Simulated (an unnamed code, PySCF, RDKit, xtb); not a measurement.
**C5H6OS2: ranking a sample of isomers**

A sample of isomers of C5H6OS2 is drawn. Aim: find which of them has the lowest free energy at 298.15 K, then its properties. The sample is small against all isomers, and the most stable one of this formula need not be in it.

Plan: many cheap relaxations first (GFN2-xTB), then density-functional screening, relaxation at PBE-D3(BJ)/def2-SVP, vibrations (at GFN2-xTB) and a final energy. The numbers are computed, not measured.

## 1. Possible bonding patterns

Isomers were taken from a list of plausible structures; this is a sample, not all of them. That gives 13 candidates.

```
label          SMILES     spin
 c088      OCc1sccc1S  singlet
 c303   CC(=S)CSC=C=O  singlet
 c396  CS/C=C1\SCC1=O  singlet
 c517      COc1sccc1S  singlet
 c519   CC(=O)CSC=C=S  singlet
 c559    CSc1csc(O)c1  singlet
 c564    CSc1ccc(O)s1  singlet
 c572      COc1cscc1S  singlet
 c573  O=C1CCSC(=S)C1  singlet
 c753   CCc1csc(=S)o1  singlet
 c896   CSC(=C=S)CC=O  singlet
 c898    COc1ccc(S)s1  singlet
 c939  COC1=CCC(=S)S1  singlet
```

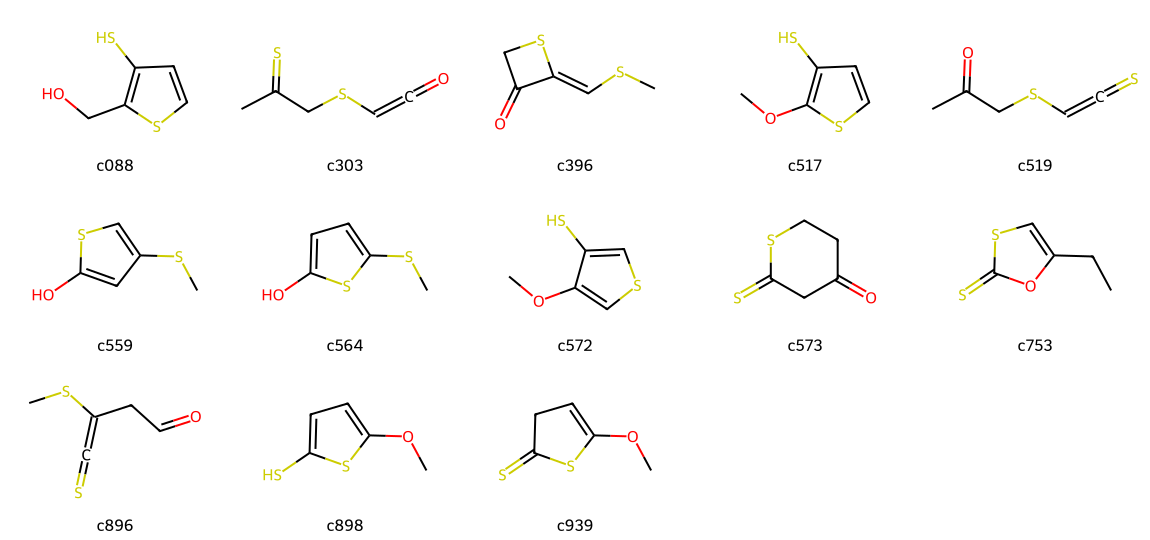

Structural formulas of the candidates.

Candidates are built by distance geometry, with a force field where one applies, in up to four conformers (letters a to d).

## 2. First filter: tight binding

All 27 starts are relaxed the same way. One of them, c517a (taken from a list of plausible isomers, embedded by distance geometry and MMFF94), in full:

Contents of start.xyz:

```xyz
14
c517a
C     -0.840280    -1.906070    -2.274232
C     -0.492815    -0.898347    -0.131987
C     -0.493974     1.401558     0.819877
C     -0.159349     0.433713     1.806571
C     -0.183586    -0.850647     1.224726
O     -0.550266    -2.004945    -0.906753
S     -0.755734     0.678500    -0.707554
S      0.143331    -2.298931     2.200295
H     -0.131460    -1.309481    -2.787090
H     -1.834752    -1.451580    -2.413218
H     -0.913954    -2.901410    -2.688271
H     -0.549850     2.469496     0.913831
H      0.012588     0.699502     2.796472
H     -0.002325    -3.226240     1.201175
```

Run with:

```sh
$ xtb start.xyz --gfn 2 --opt
```

Log, shortened:

```text
* xtb version 6.7.1
[...]
          :  # basis functions                  50          :
[...]
          :  # electrons                        44          :
[...]
          :  Hamiltonian                  GFN2-xTB          :
[...]
          :  net charge                          0          :
          :  unpaired electrons                  0          :
[...]
   *** convergence criteria satisfied after 13 iterations ***
[...]
   *** GEOMETRY OPTIMIZATION CONVERGED AFTER 7 ITERATIONS ***
[...]
   *** convergence criteria satisfied after 3 iterations ***
[...]
         ::                     SUMMARY                     ::
         :::::::::::::::::::::::::::::::::::::::::::::::::::::
         :: total energy             -24.298430673162 Eh    ::
         :: gradient norm              0.000269033736 Eh/a0 ::
         :: HOMO-LUMO gap              3.096958512486 eV    ::
         ::.................................................::
         :: SCC energy               -24.562567401326 Eh    ::
         :: -> isotropic ES            0.016867291166 Eh    ::
         :: -> anisotropic ES         -0.000243969289 Eh    ::
         :: -> anisotropic XC          0.007425904716 Eh    ::
         :: -> dispersion             -0.012999015520 Eh    ::
         :: repulsion energy           0.264136728164 Eh    ::
         :: add. restraining           0.000000000000 Eh    ::
         :: total charge              -0.000000000000 e     ::
         :::::::::::::::::::::::::::::::::::::::::::::::::::::
[...]
        22        2.0000           -0.3591788              -9.7738 (HOMO)
        23                         -0.2453677              -6.6768 (LUMO)
[...]
          | TOTAL ENERGY              -24.298430673162 Eh   |
          | GRADIENT NORM               0.000269033736 Eh/α |
          | HOMO-LUMO GAP               3.096958512486 eV   |
           -------------------------------------------------
[...]
```

## 3. The minima found

27 of the 27 relaxations converged. 27 distinct structures remain, the lowest 22 here:

```
label  start    SMILES after     spin  energy (kcal/mol)
c753a  drawn   CCc1csc(=S)o1  singlet                0.0
c753b  drawn   CCc1csc(=S)o1  singlet                0.1
c573a  drawn  O=C1CCSC(=S)C1  singlet                9.5
c517a  drawn      COc1sccc1S  singlet                9.6
c572a  drawn      COc1cscc1S  singlet               10.5
c559a  drawn    CSc1csc(O)c1  singlet               11.0
c559b  drawn    CSc1csc(O)c1  singlet               11.7
c898b  drawn    COc1ccc(S)s1  singlet               11.8
c898a  drawn    COc1ccc(S)s1  singlet               12.7
c564a  drawn    CSc1ccc(O)s1  singlet               13.0
c517b  drawn      COc1sccc1S  singlet               13.0
c564b  drawn    CSc1ccc(O)s1  singlet               13.5
c088a  drawn      OCc1sccc1S  singlet               14.0
c939b  drawn  COC1=CCC(=S)S1  singlet               14.8
c939a  drawn  COC1=CCC(=S)S1  singlet               15.2
c396a  drawn  CS/C=C1\SCC1=O  singlet               27.1
c303a  drawn   CC(=S)CSC=C=O  singlet               36.9
c303d  drawn   CC(=S)CSC=C=O  singlet               37.5
c303b  drawn   CC(=S)CSC=C=O  singlet               40.2
c303c  drawn   CC(=S)CSC=C=O  singlet               40.3
c519a  drawn   CC(=O)CSC=C=S  singlet               43.1
c519c  drawn   CC(=O)CSC=C=S  singlet               44.6
```

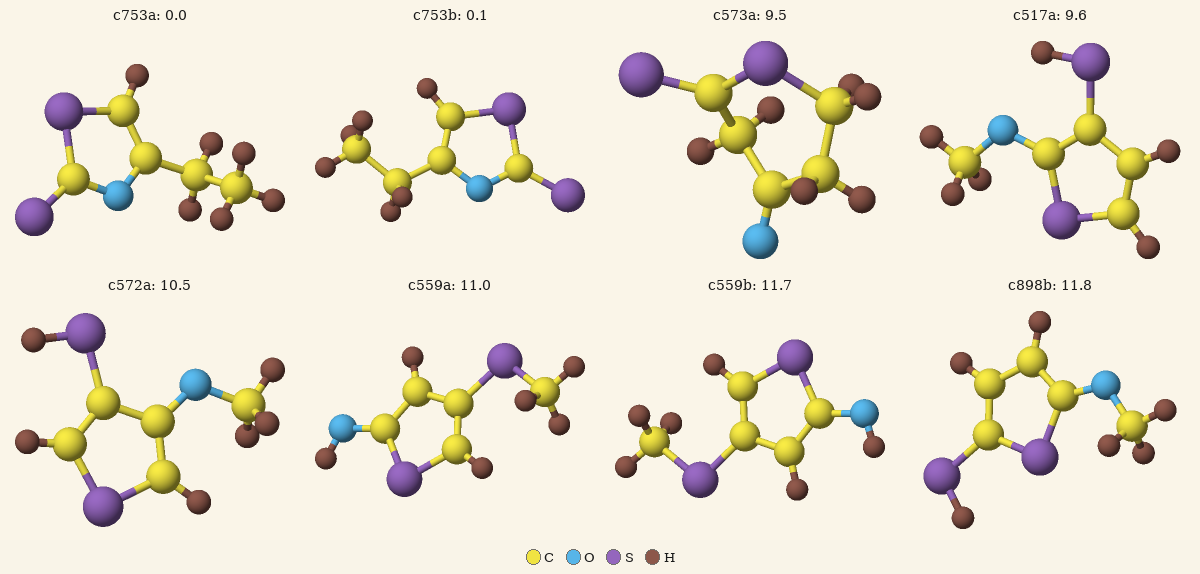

The 8 lowest minima that did not fall apart, with their GFN2-xTB energies in kcal/mol.

## 4. Single points on the low minima

A choice of the minima (the low ones first, few conformers of a pattern, up to a cap) and the lowest that fell apart get a single point at r2SCAN-D4/def2-SVP on the tight-binding geometry, and one at HF/STO-3G for comparison. The lowest singlets are also tried as triplets at the same geometry (label ending in t). The first, c753a:

Contents of input.yaml:

```yaml
crystal:
  periodic: [false, false, false]
  atoms:
    - {symbol: C, position_ang: [-1.708978, 1.302947, -1.887778]}
    - {symbol: C, position_ang: [-2.014289, 1.032737, -0.413353]}
    - {symbol: C, position_ang: [-0.934735, 0.212483, 0.207542]}
    - {symbol: C, position_ang: [-0.022125, 0.562351, 1.124078]}
    - {symbol: C, position_ang: [0.165844, -1.764873, 0.326987]}
    - {symbol: O, position_ang: [-0.827011, -1.071976, -0.227293]}
    - {symbol: S, position_ang: [1.047314, -0.762438, 1.491279]}
    - {symbol: S, position_ang: [0.485401, -3.310874, -0.043769]}
    - {symbol: H, position_ang: [-1.621764, 0.366003, -2.431684]}
    - {symbol: H, position_ang: [-0.776557, 1.853269, -1.988895]}
    - {symbol: H, position_ang: [-2.508989, 1.889586, -2.330930]}
    - {symbol: H, position_ang: [-2.102421, 1.969916, 0.135956]}
    - {symbol: H, position_ang: [-2.956540, 0.486340, -0.333919]}
    - {symbol: H, position_ang: [0.094033, 1.507182, 1.611161]}
basis:
  gaussian: {orbitals: def2-SVP}
hamiltonian: {xc: r2scan, dispersion: d4}
scf: {lower_state_search: "off"}
```

Run with:

```sh
$ dft run input.yaml --threads 4 --pin off --max-ram 7830MiB --events-out events.jsonl --progress --plain --runs-dir runs
```

Log, shortened:

```text
Warning: RAYON_NUM_THREADS=4 ignored (pool sized by the plan → 4); use --threads N
Functional definition: r2SCAN
  name "r2SCAN"
[...]
1691 factors; their error is unknown
[...]
mean field -28982.41712478 eV, -1065.0841843479 hartree, gradient 5.6e-6 eV, S^2 0.000000; 0 other end points of the search recorded, 0 dependent functions left out
reference -28982.41713497 eV, -1065.0841847223 hartree; 38, 38 occupied and 112, 112 virtual orbitals, 1691 factors
Total energy: -28982.53066733 eV, -1065.0883569595 hartree
Checks for a lower state left out: stability, starts, cluster_reference, orbital_swaps, neighbouring_geometries, increment
```

It took 2.4 s on 4 threads of Arm Neoverse V1, shared host; peak memory 0.21 GiB.

Relative energies in kcal/mol, each column from its lowest structure that stays in one piece:

```
 label          SMILES     spin  GFN2-xTB  HF/STO-3G  r2SCAN-D4/def2-SVP
 c573a  O=C1CCSC(=S)C1  singlet       9.5        9.6                 0.0
 c753b   CCc1csc(=S)o1  singlet       0.1        0.3                 3.8
 c753a   CCc1csc(=S)o1  singlet       0.0        0.0                 4.1
 c559b    CSc1csc(O)c1  singlet      11.7        6.1                10.1
 c088a      OCc1sccc1S  singlet      14.0       17.5                10.3
 c559a    CSc1csc(O)c1  singlet      11.0        9.2                10.7
 c564a    CSc1ccc(O)s1  singlet      13.0       10.3                11.7
 c564b    CSc1ccc(O)s1  singlet      13.5        7.4                12.2
 c572a      COc1cscc1S  singlet      10.5        9.6                14.8
 c517a      COc1sccc1S  singlet       9.6       11.3                17.1
 c898a    COc1ccc(S)s1  singlet      12.7        9.2                19.1
 c898b    COc1ccc(S)s1  singlet      11.8       12.4                19.6
 c939a  COC1=CCC(=S)S1  singlet      15.2       19.0                20.2
 c396a  CS/C=C1\SCC1=O  singlet      27.1       21.6                20.8
 c517b      COc1sccc1S  singlet      13.0       13.5                21.6
 c939b  COC1=CCC(=S)S1  singlet      14.8       22.5                22.4
c573at  O=C1CCSC(=S)C1  triplet         –          –                54.1
c753bt   CCc1csc(=S)o1  triplet         –          –                71.7
```

## 5. Third filter: density-functional geometries

6 candidates are relaxed at PBE-D3(BJ)/def2-SVP (chosen among the lowest in one piece, one conformer a pattern). The first, c573a:

Contents of input.yaml:

```yaml
basis:
  gaussian:
    orbitals: def2-SVP
crystal:
  periodic: [false, false, false]
  atoms:
    - {symbol: C, position_ang: [0.427234, -1.391118, -0.492626]}
    - {symbol: C, position_ang: [0.151181, 0.029546, -0.045919]}
    - {symbol: C, position_ang: [-0.610079, 0.128042, 1.261497]}
    - {symbol: C, position_ang: [0.719454, -2.185386, 1.871138]}
    - {symbol: C, position_ang: [0.105112, -2.461648, 0.538030]}
    - {symbol: O, position_ang: [0.874289, -1.657747, -1.574039]}
    - {symbol: S, position_ang: [0.331570, -0.663098, 2.614794]}
    - {symbol: S, position_ang: [1.704557, -3.246408, 2.614252]}
    - {symbol: H, position_ang: [-0.394312, 0.539147, -0.844403]}
    - {symbol: H, position_ang: [1.119406, 0.531715, 0.046450]}
    - {symbol: H, position_ang: [-0.735717, 1.165430, 1.567963]}
    - {symbol: H, position_ang: [-1.591920, -0.342895, 1.200989]}
    - {symbol: H, position_ang: [-0.985332, -2.497524, 0.638363]}
    - {symbol: H, position_ang: [0.454825, -3.428729, 0.172238]}
hamiltonian:
  xc: {name: PBE}
  dispersion: d3bj
scf:
  lower_state_search: "off"
relax:
  f_tol: 0.006
```

Run with:

```sh
$ dft run input.yaml --threads 4 --pin off --max-ram 7830MiB --events-out events.jsonl --progress --plain --runs-dir runs
```

Log, shortened:

```text
Warning: RAYON_NUM_THREADS=4 ignored (pool sized by the plan → 4); use --threads N
[...]
Functional definition: PBE
  name "PBE"
[...]
1691 factors; their error is unknown
[...]
mean field -28969.94828233 eV, -1064.6259628394 hartree, gradient 1.9e-6 eV, S^2 0.000000; 0 other end points of the search recorded, 0 dependent functions left out
[...]
reference -28969.94831443 eV, -1064.6259640190 hartree; 38, 38 occupied and 112, 112 virtual orbitals, 1691 factors
[...]
Atom 10 at    -0.700836     1.208680     1.598660 Å, force     0.000194     0.000377     0.000591 eV/Å
Atom 11 at    -1.624440    -0.270006     1.211919 Å, force    -0.001057     0.000722     0.001061 eV/Å
Atom 12 at    -0.945351    -2.584680     0.612677 Å, force     0.000857     0.000046    -0.000897 eV/Å
Atom 13 at     0.561614    -3.442171     0.138765 Å, force    -0.000091    -0.000144    -0.000030 eV/Å
Dipole moment:    -0.589778     0.591688    -0.067907 e Å
Checks for a lower state left out: stability, starts, cluster_reference, orbital_swaps, neighbouring_geometries, increment
```

Wall time 23 s (4 threads of Arm Neoverse V1, shared host); peak memory 0.21 GiB.

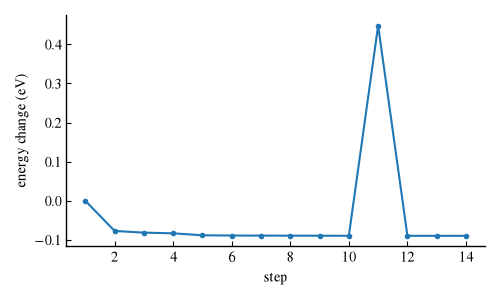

Energy along the run, all evaluated steps.

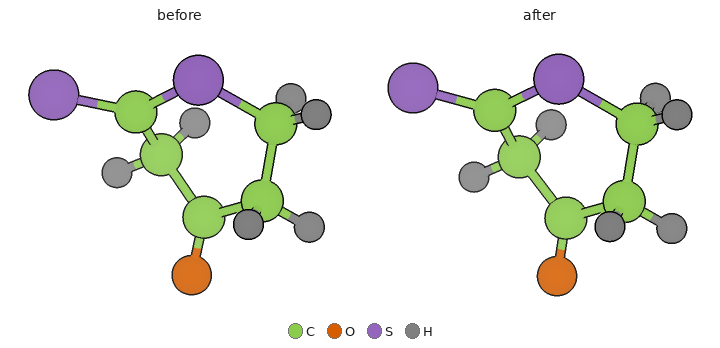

Before and after, at one scale.

After the run. Bond lengths: C1–C2 1.528 Å, C2–C3 1.525 Å, C1–C5 1.536 Å, C4–C5 1.513 Å, C1–O6 1.215 Å, C3–S7 1.841 Å, C4–S7 1.756 Å, C4–S8 1.645 Å, C2–H9 1.110 Å, C2–H10 1.112 Å, C3–H11 1.108 Å, C3–H12 1.110 Å, C5–H13 1.116 Å, C5–H14 1.105 Å. Some angles: C1–C2–C3 114.3°, C2–C1–C5 116.3°, C2–C1–O6 122.3°, C5–C1–O6 121.5°, C2–C3–S7 111.9°, C1–C5–C4 115.9°, C5–C4–S7 116.7°, C5–C4–S8 123.7°, S7–C4–S8 119.6°, C3–S7–C4 101.8°.

## 6. The relaxed candidates

```
label     spin  r2SCAN-D4/def2-SVP (kcal/mol)  PBE-D3(BJ)/def2-SVP, relaxed (kcal/mol)   time
c573a  singlet                            0.0                                      0.0   23 s
c753b  singlet                            3.8                                      3.5   11 s
c088a  singlet                           10.3                                      9.4   23 s
c564a  singlet                           11.7                                     10.0   18 s
c559b  singlet                           10.1                                     10.3   11 s
c572a  singlet                           14.8                                     15.4  7.5 s
```

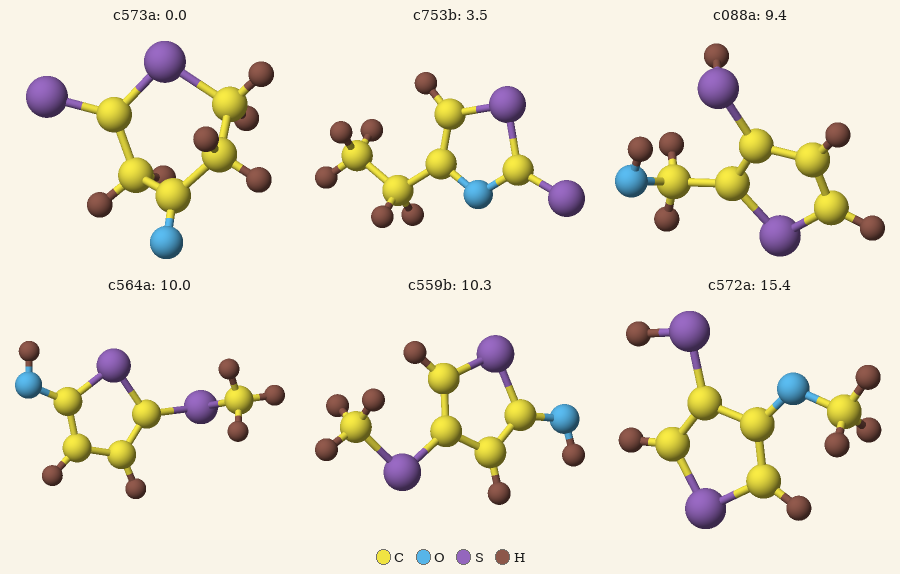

The relaxed structures, with energies at PBE-D3(BJ)/def2-SVP in kcal/mol.

## 7. Are they minima? Harmonic frequencies

The lowest few in one piece go on as finalists (c572a drops out). In this search the thermal terms come from GFN2-xTB at its own nearest minimum. The first, c573a:

Contents of start.xyz:

```xyz
14
c573a
C      0.403193    -1.384399    -0.515570
C      0.138946     0.048454    -0.056775
C     -0.600597     0.154965     1.272251
C      0.718716    -2.221996     1.908223
C      0.163341    -2.487436     0.526442
O      0.770793    -1.646865    -1.643653
S      0.316544    -0.675111     2.635501
S      1.650814    -3.293277     2.738251
H     -0.411312     0.562676    -0.872542
H      1.128842     0.550495     0.014579
H     -0.700836     1.208680     1.598660
H     -1.624440    -0.270006     1.211919
H     -0.945351    -2.584680     0.612677
H      0.561614    -3.442171     0.138765
```

Run with:

```sh
$ xtb start.xyz --gfn 2 --ohess tight
```

Log, shortened:

```text
[...]
         ::                     SUMMARY                     ::
         :::::::::::::::::::::::::::::::::::::::::::::::::::::
         :: total energy             -24.298440138939 Eh    ::
         :: gradient norm              0.000099033862 Eh/a0 ::
         :: HOMO-LUMO gap              1.713129719861 eV    ::
         ::.................................................::
         :: SCC energy               -24.544466719607 Eh    ::
         :: -> isotropic ES            0.032272750631 Eh    ::
         :: -> anisotropic ES          0.001109691957 Eh    ::
         :: -> anisotropic XC          0.010017625341 Eh    ::
         :: -> dispersion             -0.013094960066 Eh    ::
         :: repulsion energy           0.246026580668 Eh    ::
         :: add. restraining           0.000000000000 Eh    ::
         :: total charge               0.000000000000 e     ::
         :::::::::::::::::::::::::::::::::::::::::::::::::::::
[...]
          | TOTAL ENERGY              -24.298440138939 Eh   |
          | TOTAL ENTHALPY            -24.190620822009 Eh   |
          | TOTAL FREE ENERGY         -24.232921830306 Eh   |
          | GRADIENT NORM               0.000099061965 Eh/α |
[...]
```

## 8. Zero-point energy and free-energy terms

As xtb prints them, at 298.15 K, with its own treatment of low modes:

```
label          SMILES     spin  lowest mode (cm⁻¹)  zero-point (kcal/mol)  G − E (kcal/mol)
c573a  O=C1CCSC(=S)C1  singlet                  54                   62.1              41.1
c753b   CCc1csc(=S)o1  singlet                  39                   62.1              40.9
c088a      OCc1sccc1S  singlet                  49                   59.6              38.2
c564a    CSc1ccc(O)s1  singlet                  26                   60.4              38.8
c559b    CSc1csc(O)c1  singlet                  43                   60.6              39.3
```

## 9. Energies at the top level

Each finalist gets a single point at CCSD(T)/def2-SVP + MP2/def2-TZVPP - MP2/def2-SVP.

c573a, CCSD(T)/def2-SVP:

Contents of input.yaml:

```yaml
basis:
  gaussian: {orbitals: def2-SVP}
crystal:
  periodic: [false, false, false]
  atoms:
    - {symbol: C, position_ang: [0.403193, -1.384399, -0.515570]}
    - {symbol: C, position_ang: [0.138946, 0.048454, -0.056775]}
    - {symbol: C, position_ang: [-0.600597, 0.154965, 1.272251]}
    - {symbol: C, position_ang: [0.718716, -2.221996, 1.908223]}
    - {symbol: C, position_ang: [0.163341, -2.487436, 0.526442]}
    - {symbol: O, position_ang: [0.770793, -1.646865, -1.643653]}
    - {symbol: S, position_ang: [0.316544, -0.675111, 2.635501]}
    - {symbol: S, position_ang: [1.650814, -3.293277, 2.738251]}
    - {symbol: H, position_ang: [-0.411312, 0.562676, -0.872542]}
    - {symbol: H, position_ang: [1.128842, 0.550495, 0.014579]}
    - {symbol: H, position_ang: [-0.700836, 1.208680, 1.598660]}
    - {symbol: H, position_ang: [-1.624440, -0.270006, 1.211919]}
    - {symbol: H, position_ang: [-0.945351, -2.584680, 0.612677]}
    - {symbol: H, position_ang: [0.561614, -3.442171, 0.138765]}
correlation: {method: ccsd_t, frozen_orbitals: {H: 0, C: 1, S: 5, O: 1}}
```

Run with:

```sh
$ dft run input.yaml --threads 4 --pin off --max-ram 7830MiB --events-out events.jsonl --progress --plain --runs-dir runs
```

Log, shortened:

```text
Warning: RAYON_NUM_THREADS=4 ignored (pool sized by the plan → 4); use --threads N
Functional definition: HF
  name "HF"
[...]
1494 factors; integrals over basis functions are off by at most 1.2e-3 eV
[...]
mean field -28906.03523123 eV, -1062.2772015334 hartree, gradient 3.3e-6 eV, S^2 0.000000; 0 other end points of the search recorded, 0 dependent functions left out; unrestricted orbitals would lower it
16 core orbitals not correlated: weight in the atoms' cores, before any rotation towards them, 1.000 or more for the frozen orbitals, at most 0.000 for the correlated occupied ones
reference -28906.03523123 eV, -1062.2772015334 hartree; 22, 22 occupied and 112, 112 virtual orbitals, 1494 factors
second order -30.27907216 eV of doubles, -0.00000000 eV of singles
cycle   1  -30.73013500 eV  change   -4.5e-1 eV  update   1.6e-1
[...]
cycle  12  -31.88376740 eV  change   -2.0e-5 eV  update   2.3e-5
perturbative correction -1.27764204 eV, -0.0469524790 hartree
Total energy: -28939.19664068 eV, -1063.4958608529 hartree
```

It took 44 s on 4 threads of Arm Neoverse V1, shared host; peak memory 1.3 GiB.

## 10. c573a at MP2/def2-TZVPP

Changes to input.yaml since step 9:

```diff
@@ -1,3 +1 @@
-basis:
-  gaussian: {orbitals: def2-SVP}
 crystal:
@@ -19,2 +17,7 @@
     - {symbol: H, position_ang: [0.561614, -3.442171, 0.138765]}
-correlation: {method: ccsd_t, frozen_orbitals: {H: 0, C: 1, S: 5, O: 1}}
+basis:
+  gaussian:
+    orbitals: def2-TZVPP
+correlation:
+  method: mp2
+  frozen_orbitals: {H: 0, C: 1, S: 5, O: 1}
```

Run with:

```sh
$ dft run input.yaml --threads 4 --pin off --max-ram 7830MiB --events-out events.jsonl --progress --plain --runs-dir runs
```

Log, shortened:

```text
Warning: RAYON_NUM_THREADS=4 ignored (pool sized by the plan → 4); use --threads N
[... 2 set-up lines as earlier in the session ...]
[...]
2131 factors; integrals over basis functions are off by at most 1.2e-3 eV
[...]
mean field -28921.90058710 eV, -1062.8602426075 hartree, gradient 2.6e-6 eV, S^2 0.000000; 1 other end points of the search recorded, 0 dependent functions left out; unrestricted orbitals would lower it
16 core orbitals not correlated: weight in the atoms' cores, before any rotation towards them, 1.000 or more for the frozen orbitals, at most 0.000 for the correlated occupied ones
reference -28921.90058710 eV, -1062.8602426075 hartree; 22, 22 occupied and 316, 316 virtual orbitals, 2131 factors
second order -37.73217872 eV of doubles, -0.00000000 eV of singles
Total energy: -28959.63276581 eV, -1064.2468745995 hartree
```

It took 20 s on 4 threads of Arm Neoverse V1, shared host; peak memory 1.4 GiB.

(Part 1 of 2 ends here.)
